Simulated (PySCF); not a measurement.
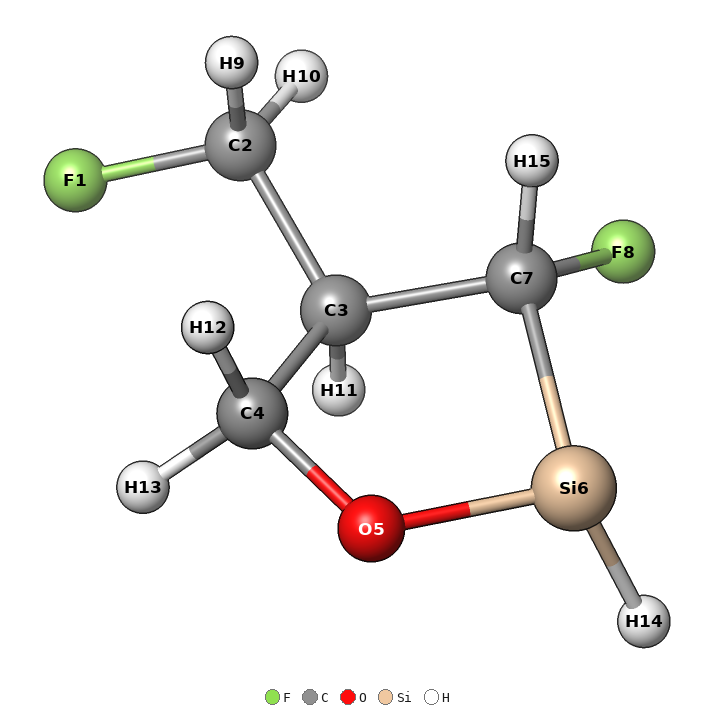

State: neutral, doublet. Computed geometry: GFN2-xTB optimisation. No frequency run is at hand to confirm it as a minimum. Method: UKS B3LYP, pcH-1 on C F H O Si, non-relativistic (PySCF 2.14.0).

Give the isotropic hyperfine couplings (Fermi-contact term alone) of F1, C2, C3, C4, O5, Si6, C7, F8, H9, H10, H11, H12, H13, H14, H15.

```
atom  isotope  a_iso (MHz)
  F1      19F         10.7
  C2      13C          4.4
  C3      13C          8.6
  C4      13C          8.2
  O5      17O        −43.9
 Si6     29Si       −606.9
  C7      13C         53.9
  F8      19F         26.4
  H9       1H         −0.1
 H10       1H         −0.2
 H11       1H          0.6
 H12       1H          3.3
 H13       1H          7.4
 H14       1H        177.4
 H15       1H         −1.3
```

The geometry is semi-empirical. Around Si such bond lengths and angles can be off by a tenth of an ångström or more and by several degrees, and values that hang on the shape move with them.

Run time: the PySCF run behind this (15 atoms in its input) took 78 s on one thread of Intel Xeon at 2.6 GHz, with a peak memory of 0.96 GiB. The host was shared, so the time is rough.
